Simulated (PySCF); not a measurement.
**Run report: AlSiNH₈O, NMR shielding calculation**

AlSiNH₈O, computed with GIAO WP04/pcSseg-2 NMR shielding, non-relativistic, gas phase (PySCF 2.14.0).

The geometry comes from this level: PBE0-D3(BJ)/def2-SVP. Figures and captions count atoms from 1; the log counts them from 0 in places.

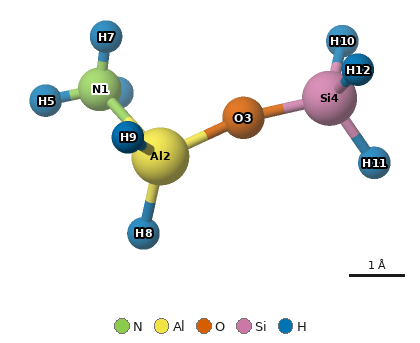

Figure 1. The input geometry (ball-and-stick view, seen at a tilt; atoms are numbered from 1 in the order of the input). Sticks mark near contacts. Bond lengths as drawn: Al–H 1.60 Å, Al–N 2.06 Å, Al–O 1.74 Å, H–N 1.02 Å, H–Si 1.50 Å and O–Si 1.63 Å.

**Input file**
```
{"job": {"kind": "nmr", "xc": "WP04", "basis": "pcSseg-2", "pop": false}, "charge": 0, "multiplicity": 1}
N      1.921461    -0.749957     0.342241
Al     0.660282     0.874323     0.302118
O     -0.804520    -0.045954     0.134873
Si    -2.363449    -0.503263    -0.016063
H      2.910080    -0.504912     0.412332
H      1.798039    -1.306103    -0.505647
H      1.693843    -1.353856     1.133887
H      1.178987     1.624665    -1.013004
H      0.941286     1.511409     1.743003
H     -2.449815    -1.987091    -0.222427
H     -3.029934     0.153379    -1.186729
H     -3.162644    -0.174846     1.208567
```

The first line tells a small driver script what to run in PySCF; the rest is the geometry in Å.

Machine: 1 CPU thread, shared host.

Launch command:
```bash
OMP_NUM_THREADS=1 python <driver script> task.json out
```

**What the program printed**
```
coarse grid: 10360 points
cycle   1  E = -675.7759120662  dE =  1.482e-02  |g| = 1.281e+00  |ddm| = 2.352e+00
cycle   2  E = -674.4124920887  dE =  1.363e+00  |g| = 2.712e+00  |ddm| = 2.836e+00
cycle   3  E = -676.0407728643  dE = -1.628e+00  |g| = 3.119e-01  |ddm| = 2.608e+00
cycle   4  E = -676.0540677907  dE = -1.329e-02  |g| = 2.132e-01  |ddm| = 2.576e-01
cycle   5  E = -676.0625106497  dE = -8.443e-03  |g| = 2.686e-02  |ddm| = 9.411e-02
cycle   6  E = -676.0626847293  dE = -1.741e-04  |g| = 3.993e-03  |ddm| = 2.424e-02
cycle   7  E = -676.0626879830  dE = -3.254e-06  |g| = 1.110e-03  |ddm| = 3.913e-03
final grid: 88992 points
cycle   8  E = -676.0689731646  dE = -6.052e-05  |g| = 7.592e-03  |ddm| = 2.487e-02
cycle   9  E = -676.0689589331  dE =  1.423e-05  |g| = 1.150e-02  |ddm| = 7.783e-03
cycle  10  E = -676.0689838856  dE = -2.495e-05  |g| = 1.006e-03  |ddm| = 4.868e-03
cycle  11  E = -676.0689840073  dE = -1.216e-07  |g| = 5.719e-04  |ddm| = 7.124e-04
cycle  12  E = -676.0689840637  dE = -5.646e-08  |g| = 7.379e-05  |ddm| = 2.700e-04
cycle  13  E = -676.0689840646  dE = -8.513e-10  |g| = 1.228e-05  |ddm| = 5.539e-05
```

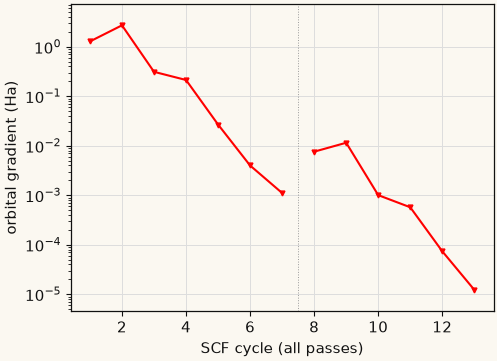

Figure 2. Convergence of the self-consistent field: orbital gradient against the SCF cycle. The dotted line marks the change from a coarse to the final integration grid. The first 7 cycles use a coarse grid, the final grid takes over at cycle 8, and the field converges after 13 cycles in all.

```
converged SCF energy = -676.0689840646

GIAO shielding tensors (ppm)
atom      isotropic    diamagn.    paramagn.     s11        s22        s33       span
  0 N      218.753     309.821     -91.068    211.226    216.530    228.503     17.276
  1 Al     462.200     794.816    -332.616    410.883    465.479    510.238     99.354
  2 O      295.850     399.526    -103.676    282.091    288.447    317.013     34.922
  3 Si     390.094     878.731    -488.637    352.811    353.621    463.849    111.038
  4 H       29.806      27.977       1.829     24.659     25.025     39.733     15.074
  5 H       29.482      30.807      -1.325     24.297     26.171     37.978     13.681
  6 H       29.482      30.152      -0.670     24.323     26.088     38.035     13.713
  7 H       28.467      30.618      -2.151     25.845     26.495     33.060      7.214
  8 H       28.463      30.299      -1.836     25.848     26.485     33.057      7.209
  9 H       27.350      29.807      -2.457     24.312     25.813     31.925      7.614
 10 H       27.197      29.271      -2.074     24.298     25.390     31.904      7.606
 11 H       27.204      29.064      -1.860     24.314     25.399     31.898      7.584
```

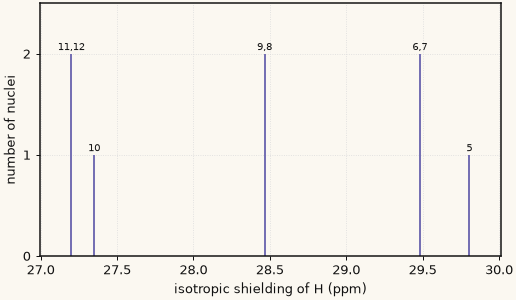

Figure 3. Isotropic shieldings of the hydrogen nuclei in this fixed geometry, labelled by atom number; shielding grows to the right, so chemical shift grows to the left. The least shielded is H11 (27.2 ppm), the most shielded H5 (29.8 ppm).

**Key numbers**

```tsv
quantity	value
outcome	converged
total energy	−676.068984 hartree
HOMO	−8.40 eV
LUMO	−1.98 eV
dipole moment	5.45 D
isotropic shielding, N	218.8 ppm
isotropic shielding, Al	462.2 ppm
isotropic shielding, O	295.9 ppm
isotropic shielding, Si	390.1 ppm
isotropic shielding, H	27.2 to 29.8 ppm
wall time	29 s
peak memory	1.1 GiB
```

Hardware: one thread of Arm Neoverse V2. The machine was shared with other jobs.
